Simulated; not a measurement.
C₂F₃N: geometry relaxation

- system: C₂F₃N, SMILES [C-]#[N+]C(F)(F)F
- method: PBE/def2-SVP, RKS

The geometry comes from this level: PBE0-D4/def2-TZVP. Figures and captions count atoms from 1; the log counts them from 0 in places.

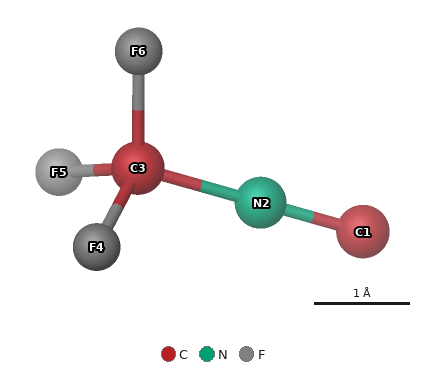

Figure 1. The structure as given in the input (ball-and-stick view, seen at a tilt; atoms are numbered from 1 in the order of the input). Bond lengths as drawn: C–F 1.32 Å and C–N 1.17 to 1.40 Å.

## Summary

```csv
quantity,value
outcome,converged
total energy,−429.683058 hartree
basis functions,84
largest force,0.001 eV/Å
SCF solution under orbital rotations,stable
HOMO,−8.06 eV
LUMO,−1.96 eV
dipole moment,1.28 D
hardware,"1 thread of Intel Xeon (Granite Rapids), 64 GiB of memory available, shared host"
wall time,6.6 s
peak memory,0.13 GiB
```

## Input
```yaml
crystal:
  periodic: [false, false, false]
  atoms:
    - {symbol: C, position_ang: [0.847870, -1.738560, 0.906050]}
    - {symbol: "N", position_ang: [0.383970, -0.786810, 0.410270]}
    - {symbol: C, position_ang: [-0.172600, 0.353950, -0.184440]}
    - {symbol: F, position_ang: [-1.291150, 0.037040, -0.816420]}
    - {symbol: F, position_ang: [0.677790, 0.873500, -1.054990]}
    - {symbol: F, position_ang: [-0.445880, 1.260880, 0.739530]}
basis:
  gaussian:
    orbitals: def2-SVP
total_charge: 0
hamiltonian:
  xc: {name: PBE}
relax:
  f_tol: 0.002
output: {orbitals: {seedname: orbitals}}
```

Launch command:
```bash
dft run input.yaml --threads 1 --pin off --max-ram 3480MiB --events-out events.jsonl --progress --plain --runs-dir runs
```

## The program's output
```
The last accepted step is kept in runs//last_step.txt (removed where the run ends without a failure and the disk answers)
Functional definition: PBE
  name "PBE"
  parameter kappa = 0.804
  parameter beta = 0.06672455060314922
  exchange = pbe_x(kappa = kappa, mu = beta*pi^2/3)
  correlation = pbe_c(beta = beta)
932 factors; their error is unknown
mean field evaluation 1: about -11688.1613 eV, gradient 4.8e1 eV
mean field evaluation 2: about -11684.0428 eV, gradient 7.0e1 eV
mean field evaluation 4: about -11692.2395 eV, gradient 4.3e0 eV
mean field evaluation 8: about -11692.2231 eV, gradient 1.3e-1 eV
mean field -11692.22310674 eV, -429.6812738994 hartree, gradient 4.5e-5 eV, S^2 0.000000; 0 other end points of the search recorded, 0 dependent functions left out
the calculation of the forces begins
reference -11692.22312271 eV, -429.6812744860 hartree; 23, 23 occupied and 61, 61 virtual orbitals, 932 factors
relax step   1: F+E_penalty+E_count = -11692.22310674 eV  Δ(F+E_penalty+E_count) = +0.000e0 eV  max|allowed force component| = 1.887e0 eV/Å  Δτ_max = 0.0000 Å  (24 SCF iters, accepted)
these checks for a lower state are left out or cut short: starts, cluster_reference, orbital_swaps, neighbouring_geometries, increment
932 factors; their error is unknown
mean field evaluation 16: about -11692.3151 eV, gradient 2.2e0 eV
mean field -11692.26801249 eV, -429.6829241550 hartree, gradient 1.4e-5 eV, S^2 0.000000; 0 other end points of the search recorded, 0 dependent functions left out
the calculation of the forces begins
reference -11692.26802845 eV, -429.6829247415 hartree; 23, 23 occupied and 61, 61 virtual orbitals, 932 factors
relax step   2: F+E_penalty+E_count = -11692.26801249 eV  Δ(F+E_penalty+E_count) = -4.491e-2 eV  max|allowed force component| = 2.821e-1 eV/Å  Δτ_max = 0.0230 Å  (29 SCF iters, accepted)
these checks for a lower state are left out or cut short: starts, cluster_reference, orbital_swaps, neighbouring_geometries, increment
932 factors; their error is unknown
mean field -11692.27161404 eV, -429.6830565095 hartree, gradient 1.4e-5 eV, S^2 0.000000; 0 other end points of the search recorded, 0 dependent functions left out
the calculation of the forces begins
reference -11692.27162998 eV, -429.6830570953 hartree; 23, 23 occupied and 61, 61 virtual orbitals, 932 factors
relax step   3: F+E_penalty+E_count = -11692.27161404 eV  Δ(F+E_penalty+E_count) = -3.602e-3 eV  max|allowed force component| = 2.296e-2 eV/Å  Δτ_max = 0.0062 Å  (30 SCF iters, accepted)
these checks for a lower state are left out or cut short: starts, cluster_reference, orbital_swaps, neighbouring_geometries, increment
932 factors; their error is unknown
mean field evaluation 32: about -11692.2716 eV, gradient 2.2e-5 eV
mean field -11692.27162793 eV, -429.6830570200 hartree, gradient 3.6e-5 eV, S^2 0.000000; 0 other end points of the search recorded, 0 dependent functions left out
the calculation of the forces begins
reference -11692.27164387 eV, -429.6830576058 hartree; 23, 23 occupied and 61, 61 virtual orbitals, 932 factors
relax step   4: F+E_penalty+E_count = -11692.27162793 eV  Δ(F+E_penalty+E_count) = -1.389e-5 eV  max|allowed force component| = 9.581e-3 eV/Å  Δτ_max = 0.0003 Å  (18 SCF iters, accepted)
these checks for a lower state are left out or cut short: starts, cluster_reference, orbital_swaps, neighbouring_geometries, increment
932 factors; their error is unknown
mean field -11692.27162347 eV, -429.6830568561 hartree, gradient 5.7e-5 eV, S^2 0.000000; 0 other end points of the search recorded, 0 dependent functions left out
the calculation of the forces begins
reference -11692.27163941 eV, -429.6830574419 hartree; 23, 23 occupied and 61, 61 virtual orbitals, 932 factors
relax step   5: F+E_penalty+E_count = -11692.27162347 eV  Δ(F+E_penalty+E_count) = +4.461e-6 eV  max|allowed force component| = 2.800e-2 eV/Å  Δτ_max = 0.0004 Å  (19 SCF iters, rejected (line search))
these checks for a lower state are left out or cut short: starts, cluster_reference, orbital_swaps, neighbouring_geometries, increment
932 factors; their error is unknown
mean field -11692.27162946 eV, -429.6830570762 hartree, gradient 2.5e-5 eV, S^2 0.000000; 0 other end points of the search recorded, 0 dependent functions left out
the calculation of the forces begins
reference -11692.27164540 eV, -429.6830576620 hartree; 23, 23 occupied and 61, 61 virtual orbitals, 932 factors
relax step   6: F+E_penalty+E_count = -11692.27162946 eV  Δ(F+E_penalty+E_count) = -1.528e-6 eV  max|allowed force component| = 1.095e-3 eV/Å  Δτ_max = 0.0002 Å  (19 SCF iters, accepted)
```

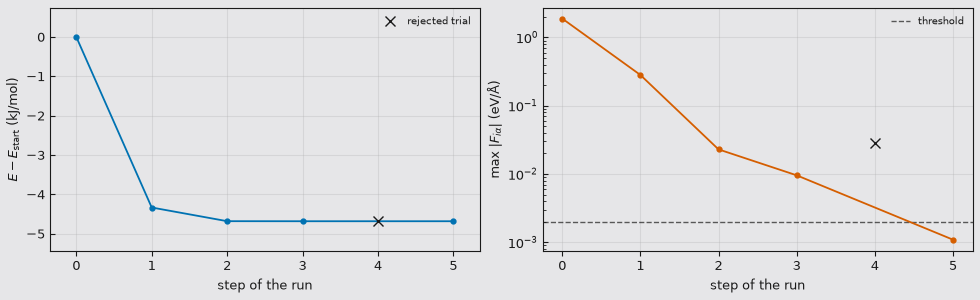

Figure 2. Progress of the relaxation, step by step (the first geometry is step 0 here and step 1 in the log).

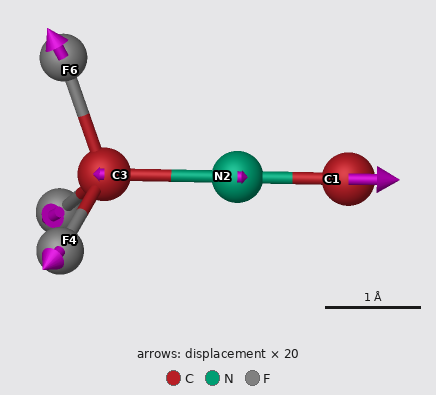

Figure 3. The starting structure with the displacements as pink arrows, magnified 20 times (ball-and-stick view, seen at a tilt). The two geometries are laid on each other by the best rigid fit. The atom that moves furthest after the best rigid fit is C1 (0.027 Å). By element the largest moves are C 0.027 Å, F 0.018 Å, N 0.006 Å. Among the contacts that change: C1–N2 1.169 → 1.191 Å, C3–F4 1.323 → 1.339 Å, N2–C3 1.402 → 1.413 Å. After 5 geometry steps the energy has fallen by 4.68 kJ/mol. Largest force component: 1.9 eV/Å at the start, 0.0011 eV/Å at the end. The line search rejected the trial step at point 4 (counted from 0) and went back. (Atoms are counted from 1 in the order of the input.)

```
932 factors; their error is unknown
mean field -11692.27162946 eV, -429.6830570762 hartree, gradient 2.5e-5 eV, S^2 0.000000; 1 other end points of the search recorded, 0 dependent functions left out
the calculation of the forces begins
reference -11692.27164540 eV, -429.6830576620 hartree; 23, 23 occupied and 61, 61 virtual orbitals, 932 factors
Total energy: -11692.27164540 eV, -429.6830576620 hartree
Atom 0 at     0.858797    -1.760655     0.917702 Å, force     0.000022     0.000190     0.000000 eV/Å
Atom 1 at     0.386152    -0.791446     0.412618 Å, force     0.000305    -0.001095     0.000368 eV/Å
Atom 2 at    -0.175030     0.358834    -0.187035 Å, force     0.000148    -0.000082     0.000138 eV/Å
Atom 3 at    -1.306676     0.035740    -0.825867 Å, force     0.000092     0.000494    -0.000047 eV/Å
Atom 4 at     0.687351     0.882632    -1.067408 Å, force    -0.000439     0.000297     0.000024 eV/Å
Atom 5 at    -0.450593     1.274896     0.749990 Å, force    -0.000128     0.000195    -0.000485 eV/Å
Dipole moment:    -0.105560     0.216419    -0.112801 e Å
```

## Trajectory as extended XYZ (Å, eV, eV/Å), 6 frames, from step=1 to step=6
```
6
Properties=species:S:1:pos:R:3:forces:R:3 step=1 energy=-11692.22311
C     0.8479   -1.7386    0.9061    0.9200  -1.8869   0.9832
N     0.3840   -0.7868    0.4103   -0.6677   1.3707  -0.7136
C    -0.1726    0.3539   -0.1844    0.0338  -0.0701   0.0358
F    -1.2912    0.0370   -0.8164   -0.7233  -0.2637  -0.3960
F     0.6778    0.8735   -1.0550    0.5948   0.2953  -0.5557
F    -0.4459    1.2609    0.7395   -0.1576   0.5547   0.6463
6
Properties=species:S:1:pos:R:3:forces:R:3 step=2 energy=-11692.26801
C     0.8570   -1.7573    0.9158    0.0384  -0.0782   0.0410
N     0.3850   -0.7888    0.4113    0.0451  -0.0925   0.0482
C    -0.1750    0.3588   -0.1870    0.0427  -0.0878   0.0454
F    -1.3011    0.0370   -0.8227   -0.2821  -0.0893  -0.1574
F     0.6833    0.8800   -1.0631    0.2219   0.1243  -0.2186
F    -0.4492    1.2704    0.7456   -0.0659   0.2236   0.2414
6
Properties=species:S:1:pos:R:3:forces:R:3 step=3 energy=-11692.27161
C     0.8588   -1.7608    0.9177   -0.0013   0.0032  -0.0015
N     0.3862   -0.7914    0.4127   -0.0002  -0.0002  -0.0002
C    -0.1752    0.3591   -0.1872    0.0112  -0.0230   0.0119
F    -1.3064    0.0358   -0.8257   -0.0169  -0.0033  -0.0099
F     0.6871    0.8826   -1.0672    0.0119   0.0087  -0.0135
F    -0.4506    1.2747    0.7497   -0.0047   0.0145   0.0131
6
Properties=species:S:1:pos:R:3:forces:R:3 step=4 energy=-11692.27163
C     0.8588   -1.7608    0.9177    0.0006  -0.0008   0.0006
N     0.3863   -0.7915    0.4127   -0.0038   0.0071  -0.0040
C    -0.1751    0.3590   -0.1871    0.0048  -0.0096   0.0051
F    -1.3066    0.0357   -0.8258   -0.0015   0.0004  -0.0010
F     0.6873    0.8827   -1.0674    0.0006   0.0012  -0.0013
F    -0.4506    1.2749    0.7499   -0.0007   0.0016   0.0007
6
Properties=species:S:1:pos:R:3:forces:R:3 step=5 energy=-11692.27162 accepted=F
C     0.8588   -1.7608    0.9178   -0.0100   0.0207  -0.0107
N     0.3861   -0.7914    0.4126    0.0134  -0.0280   0.0144
C    -0.1749    0.3586   -0.1869   -0.0063   0.0130  -0.0067
F    -1.3067    0.0359   -0.8259    0.0001  -0.0026   0.0006
F     0.6872    0.8827   -1.0674    0.0019  -0.0018   0.0004
F    -0.4506    1.2750    0.7499    0.0009  -0.0014   0.0020
6
Properties=species:S:1:pos:R:3:forces:R:3 step=6 energy=-11692.27163
C     0.8588   -1.7607    0.9177    0.0000   0.0002   0.0000
N     0.3862   -0.7914    0.4126    0.0003  -0.0011   0.0004
C    -0.1750    0.3588   -0.1870    0.0001  -0.0001   0.0001
F    -1.3067    0.0357   -0.8259    0.0001   0.0005   0.0000
F     0.6874    0.8826   -1.0674   -0.0004   0.0003   0.0000
F    -0.4506    1.2749    0.7500   -0.0001   0.0002  -0.0005
```

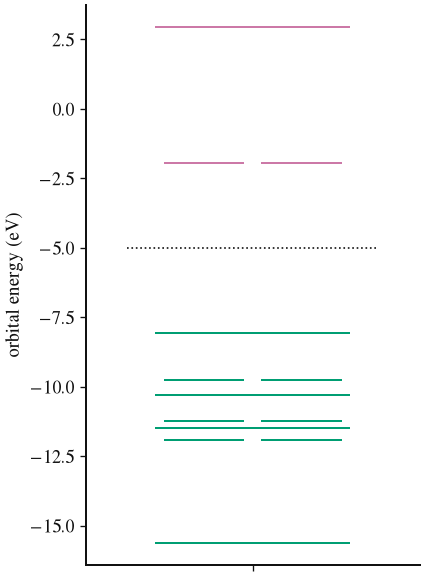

Figure 4. Orbital energies near the frontier; the dotted line parts filled from empty levels, and levels within 0.02 eV of each other stand side by side. Highest filled −8.06 eV, lowest empty −1.96 eV, 6.10 eV apart.

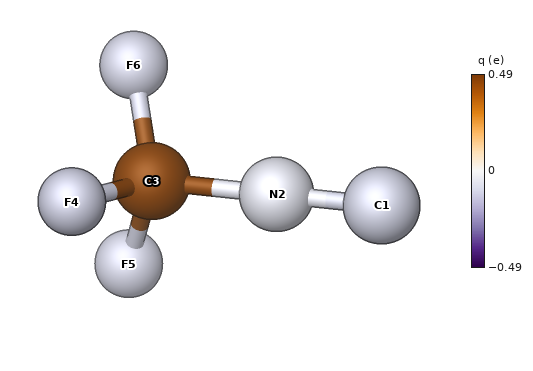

Figure 5. Mulliken charges, as the colour of each atom (ball-and-stick view, seen at a tilt; atoms are numbered from 1 in the order of the input). By element: C −0.10 to +0.47, N −0.06 and F −0.10 e.
